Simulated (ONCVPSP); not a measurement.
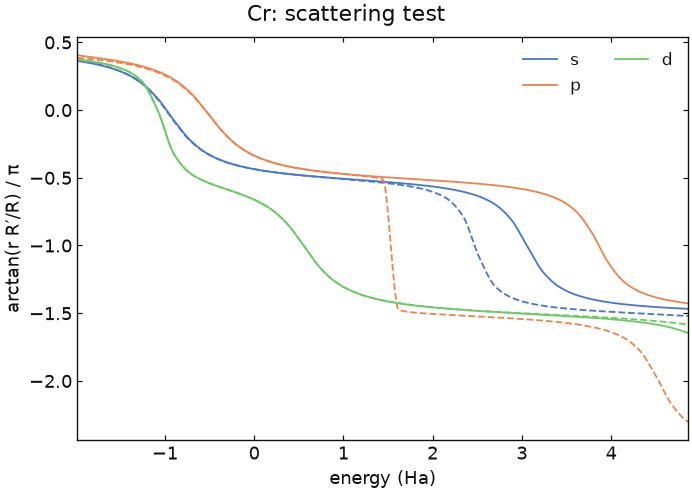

Unwrapped phase arctan(r R′/R) in units of π against energy, all-electron (solid) and pseudo (dashed); the pseudo phase is matched to the all-electron one at the reference energy. Here R(r) is the radial function. A near-vertical step is a level narrower than the spacing of the points behind the curves. Not drawn: f: not judged.

- Range over which the phases agree within 0.05 rad: s: up to about 1.7 Ha; p: between about -1.9 and 1.4 Ha; d: up to about 4.2 Ha.
- Ghost states: Going away from the reference energies, the phases part by more than π/2 in: s at about 2.6 Ha (above its reference energy, pseudo phase lower); p at about 1.5 Ha (above its reference energy, pseudo phase lower, at the flagged ghost). Such a step is either a state that only one of the two atoms has or an ordinary level shifted in energy. The separate test gives: GHOST(-) flagged for s at -62.2 eV; GHOST(+) flagged for p at 40.6 eV. The bound ghosts lie below the range of the plot.

Cr: pseudopotential generation

- system: chromium (Cr, Z = 24), core [Ar], reference valence 3d4 (an ion of charge +2), valence charge 6.
- method: ONCV potential, PBE, scalar-relativistic, made with ONCVPSP 4.0.1

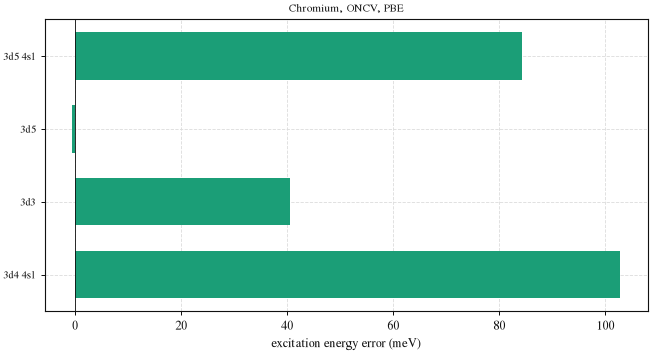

Errors, all-electron minus pseudo, of the energies of valence configurations relative to the unpolarised reference 3d4.

- Worst configuration: 3d4 4s1 (charge +1): the error is +103 meV on an all-electron energy of -14.97 eV relative to the reference, or 0.69 %.
- Configurations within 10 meV and within 50 meV: 1 and 2 of 4.
- Errors in meV: 3d5 4s1: +84; 3d5: -0.5; 3d3: +41; 3d4 4s1: +103. The potential isn't sound: its ghost test gives GHOST(-) flagged for s at -62.2 eV; GHOST(+) flagged for p at 40.6 eV.

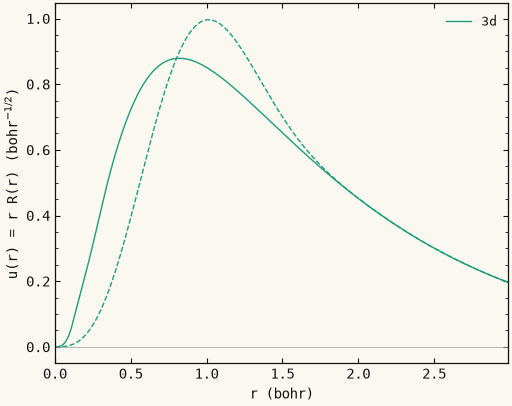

All-electron valence functions (solid) with their pseudo partners (dashed). Reference configuration 3d4.

- Matching radii: 3d at 2.10 bohr. The curves merge smoothly, so the plot gives these only roughly.
- Nodes of the pseudo-waves: 3d has no node.

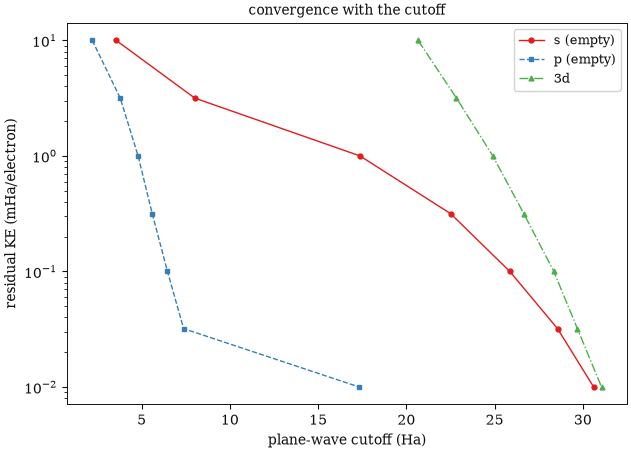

Residual kinetic energy of the pseudo-waves (the first of each channel, and further valence shells) beyond the plane-wave cutoff, as the generator prints it.

- Cutoffs for 1 mHa per electron: 3d: 25 Ha; s (empty): 17 Ha; p (empty): 4.8 Ha.
- Cutoffs for the occupied states: 25 Ha for 1 mHa and 28 Ha for 0.1 mHa per electron. The first is set by 3d.
- Hardest wave at 1 mHa per electron: 3d, with rc = 2.10 bohr and qcut = 8.5 1/bohr. The optimisation minimises, but can't always remove, the kinetic energy above qcut²/2 = 36.1 Ha, and a larger rc would as a rule soften the wave at some cost in transferability.

Input and output of the run follow.

## Input
```
# ATOM AND REFERENCE CONFIGURATION
# atsym  z   nc   nv     iexc    psfile
  Cr 24.00    5    1        4      upf
#
#   n    l    f
    1    0    2.00
    2    0    2.00
    2    1    6.00
    3    0    2.00
    3    1    6.00
    3    2    4.00
#
# PSEUDOPOTENTIAL AND OPTIMIZATION
# lmax
    2
#
#   l,   rc,      ep,       ncon, nbas, qcut
    0    2.30    0.05    5    8    2.30
    1    2.25    0.08    4    9    4.20
    2    2.10    0.00    3    8    8.50
#
# LOCAL POTENTIAL
# lloc, lpopt,  rc(5),   dvloc0
    4    5    1.30    0.00
#
# VANDERBILT-KLEINMAN-BYLANDER PROJECTORs
# l, nproj, debl
    0    1    2.50
    1    2    0.50
    2    2    1.30
#
# MODEL CORE CHARGE
# icmod, fcfact, rcfact
    1    0.15    0.00
#
# LOG DERIVATIVE ANALYSIS
# epsh1, epsh2, depsh
   -2.00    5.00    0.02
#
# OUTPUT GRID
# rlmax, drl
    6.00    0.01
#
# TEST CONFIGURATIONS
# ncnf
    4
# nvcnf
#   n    l    f
    2
    3    2    5.00
    4    0    1.00
#
    1
    3    2    5.00
#
    1
    3    2    3.00
#
    2
    3    2    4.00
    4    0    1.00
#
```

Command:
```bash
oncvpsp.x < Cr.dat > Cr.out
```

## Log (extracts)
```
ONCVPSP  (Optimized Norm-Conservinng Vanderbilt PSeudopotential)
scalar-relativistic version 4.0.1

#   n    l    f        energy (Ha)
    1    0    2.00    -2.1690515E+02
    2    0    2.00    -2.5306478E+01
    2    1    6.00    -2.1393918E+01
    3    0    2.00    -3.4965809E+00
    3    1    6.00    -2.4423691E+00
    3    2    4.00    -8.3993251E-01

Reference configufation results
  iterations    23
  all-electron total energy (Ha)   -1.04968441D+03

Begin loop to  construct optimized pseudo wave functions
and semi-local pseudopoentials for all angular momenta

WARNING wellstate: moderately localized bound state found for n= 4 l=  0
WARNING scattering state with energy  0.05000000
WARNING will be used for the first projector

   Wellstate for l =  0  n =  5
     eigenvalue =   0.0500
     asymptotic potential =   0.5500
     half-point radius =  4.3866

Calculating optimized projector #   1

 for l=   0

    Fraction of norm inside rc  0.180780
    Optimizing pswf for qcut=   2.30 a_B^-1,  ecut=   2.65 Ha
    Residual kinetic energy error=  2.65D-02 Ha

    Energy error per electron        Cutoff
         Ha          eV             Ha
         0.01000     0.27211        3.55
         0.00100     0.02721       17.37
         0.00010     0.00272       25.86
         0.00001     0.00027       30.61

WARNING wellstate: moderately localized bound state found for n= 4 l=  1
WARNING scattering state with energy  0.05000000
WARNING will be used for the first projector

   Wellstate for l =  1  n =  5
     eigenvalue =   0.0500
     asymptotic potential =   0.5500
     half-point radius =  5.6007

   Wellstate for l =  1  n =  5
     eigenvalue =   0.5500
     asymptotic potential =   1.0500
     half-point radius =  3.7366

Calculating optimized projector #   1

 for l=   1

    Fraction of norm inside rc  0.148482
    Optimizing pswf for qcut=   4.19 a_B^-1,  ecut=   8.79 Ha
    Residual kinetic energy error=  1.36D-05 Ha

    Energy error per electron        Cutoff
         Ha          eV             Ha
         0.01000     0.27211        2.20
         0.00100     0.02721        4.80
         0.00010     0.00272        6.46
         0.00001     0.00027       17.33

Calculating optimized projector #   2

 for l=   1

    Fraction of norm inside rc  0.203417
    Optimizing pswf for qcut=   4.19 a_B^-1,  ecut=   8.79 Ha
    Residual kinetic energy error=  9.22D-04 Ha

    Energy error per electron        Cutoff
         Ha          eV             Ha
         0.01000     0.27211        3.95
         0.00100     0.02721        8.39
         0.00010     0.00272       56.07
         0.00001     0.00027       69.35

   Wellstate for l =  2  n =  5
     eigenvalue =   0.4601
     asymptotic potential =   0.9601
     half-point radius =  5.1520

Calculating optimized projector #   1

 for l=   2

    Fraction of norm inside rc  0.898572
    Optimizing pswf for qcut=   8.49 a_B^-1,  ecut=  36.06 Ha
    Residual kinetic energy error=  5.90D-08 Ha

    Energy error per electron        Cutoff
         Ha          eV             Ha
         0.01000     0.27211       20.66
         0.00100     0.02721       24.89
         0.00010     0.00272       28.35
         0.00001     0.00027       31.05

Calculating optimized projector #   2

 for l=   2

    Fraction of norm inside rc  0.111503
    Optimizing pswf for qcut=   8.49 a_B^-1,  ecut=  36.06 Ha
    Residual kinetic energy error=  1.86D-07 Ha

    Energy error per electron        Cutoff
         Ha          eV             Ha
         0.01000     0.27211       19.70
         0.00100     0.02721       24.83
         0.00010     0.00272       28.71
         0.00001     0.00027       31.86

Construct Vanderbilt / Kleinmman-Bylander projectors

B matrix Hermiticity error, ll=   1
   1   2   -1.7769E-05

  Orthonormal projector coefficients  5.2391E+00  1.5914E+00

B matrix Hermiticity error, ll=   2
   1   2   -7.1535E-05

  Orthonormal projector coefficients -3.6349E+00 -1.3221E+00

Model core correction analysis
  based on d2Exc/dn_idn_j

d2excae - all-electron derivatives

   -2.656198D-02

d2excps - pseudofunction derivatives with no core correction

   -5.761804D-02

rms 2nd derivative error    3.105606E-02

Polynomial model core charge

d2excps - pseudofunction derivatives with core correction

   -5.200025D-02

rms 2nd derivative error    2.543827E-02

Pseudoatom total energy   -8.514746

Diagnostic tests using Vanderbilt-Kleinman-Bylander pseudopotentials
  1 or more projectors used as specified by nproj input data

   l    rcore       rmatch      e in        delta e   norm test  slope test

   0   2.3122635   2.3824688   0.0500000   0.0000012   1.0000011   1.0000011

   1   2.2575917   2.3261371   0.0500000   0.0000043   1.0000790   1.0000790
   1   2.2575917   2.3261371   0.5500000   0.0000046   1.0001270   1.0001270

   2   2.1012108   2.1650081  -0.8399325  -0.0000027   1.0000623   1.0000679
   2   2.1012108   2.1650081   0.4600675  -0.0000103   1.0000952   1.0000952

 Testing for bound ghosts
   n   l    E NL Schr. Eq   E Basis Diag.   E Cutoff

       0                       -2.287373     35.83  WARNING - GHOST(-)
   1   0       -0.687353       -0.686277     35.83

   2   1       -0.494997       -0.488647     77.42

   3   2       -0.839935       -0.839880     78.21

 Testing for highly-localized positive-energy ghosts
       l    <radius>/rc     E Basis Diag.   E Cutoff

       1        0.591793        1.491326     77.42  WARNING - GHOST(+)

Test configuration 0

   n   l     f        eae           eps        diff
   1   0  2.0000 -216.90515256
   2   0  2.0000  -25.30647823
   2   1  6.0000  -21.39391800
   3   0  2.0000   -3.49658088
   3   1  6.0000   -2.44236908
   3   2  4.0000   -0.83993251   -0.83993520   -2.69D-06

    Total energies and differences
      AE_ref= -1.04968441D+03  AE_tst= -1.04968441D+03  dif=  0.00D+00
      PS_ref= -8.51474571D+00  PS_tst= -8.51474571D+00  dif= -2.49D-14
      PSP excitation error=  2.49D-14

Test configuration 1

   n   l     f        eae           eps        diff
   1   0  2.0000 -216.12151506
   2   0  2.0000  -24.51717551
   2   1  6.0000  -20.60530078
   3   0  2.0000   -2.71913842
   3   1  6.0000   -1.67000899
   3   2  5.0000   -0.10706025   -0.10637443    6.86D-04
   4   0  1.0000   -0.14726729   -0.15001333   -2.75D-03

    Total energies and differences
      AE_ref= -1.04968441D+03  AE_tst= -1.05052795D+03  dif= -8.44D-01
      PS_ref= -8.51474571D+00  PS_tst= -9.36139463D+00  dif= -8.47D-01
      PSP excitation error=  3.10D-03

Test configuration 2

   n   l     f        eae           eps        diff
   1   0  2.0000 -216.38041077
   2   0  2.0000  -24.76630002
   2   1  6.0000  -20.85527375
   3   0  2.0000   -2.97610283
   3   1  6.0000   -1.92842173
   3   2  5.0000   -0.36288425   -0.36286741    1.68D-05

    Total energies and differences
      AE_ref= -1.04968441D+03  AE_tst= -1.05027432D+03  dif= -5.90D-01
      PS_ref= -8.51474571D+00  PS_tst= -9.10464099D+00  dif= -5.90D-01
      PSP excitation error= -1.94D-05

Test configuration 3

   n   l     f        eae           eps        diff
   1   0  2.0000 -217.57762965
   2   0  2.0000  -26.00505416
   2   1  6.0000  -22.09024981
   3   0  2.0000   -4.14211446
   3   1  6.0000   -3.07745936
   3   2  3.0000   -1.43765254   -1.43288405    4.77D-03

    Total energies and differences
      AE_ref= -1.04968441D+03  AE_tst= -1.04855443D+03  dif=  1.13D+00
      PS_ref= -8.51474571D+00  PS_tst= -7.38625596D+00  dif=  1.13D+00
      PSP excitation error=  1.49D-03

Test configuration 4

   n   l     f        eae           eps        diff
   1   0  2.0000 -216.55787956
   2   0  2.0000  -24.96857899
   2   1  6.0000  -21.05523189
   3   0  2.0000   -3.15599180
   3   1  6.0000   -2.10189860
   3   2  4.0000   -0.50732838   -0.50689990    4.28D-04
   4   0  1.0000   -0.41911749   -0.42339555   -4.28D-03

    Total energies and differences
      AE_ref= -1.04968441D+03  AE_tst= -1.05023440D+03  dif= -5.50D-01
      PS_ref= -8.51474571D+00  PS_tst= -9.06852578D+00  dif= -5.54D-01
      PSP excitation error=  3.78D-03
```

## Key numbers

- outcome: generated, with a ghost state
- cutoffs needed: 25 Ha and 28 Ha (the cutoffs at which the residual kinetic energy of the hardest occupied pseudo-wave falls to 1 and 0.1 mHa per electron)
- ghost test: GHOST(-) flagged for s at -62.2 eV; GHOST(+) flagged for p at 40.6 eV
- largest excitation error: +103 meV (all-electron minus pseudo) for 3d4 4s1, out of 4 test configurations
- rms error of d²Exc/dni dnj: 31.06 mHa without and 25.44 mHa with the model core
- clearest signs, in the scattering phases, of states that the all-electron atom lacks: p near 1.5 Ha
- range over which the phases arctan(r R′/R) at the test radius agree within 0.05 rad (a looser test near the poles than one of phase shifts): s: up to about 1.7 Ha; p: between about -1.9 and 1.4 Ha; d: up to about 4.2 Ha; f: not judged, local potential alone
- hardware: 1 CPU thread, shared host
- wall time: 3.6 s

## Remarks

The potential has a bound ghost state, so it can't be used as it stands. Warnings of the program, in the generation or the tests: wellstate: moderately localized bound state found for n= 4 l= 0; wellstate: moderately localized bound state found for n= 4 l= 1.
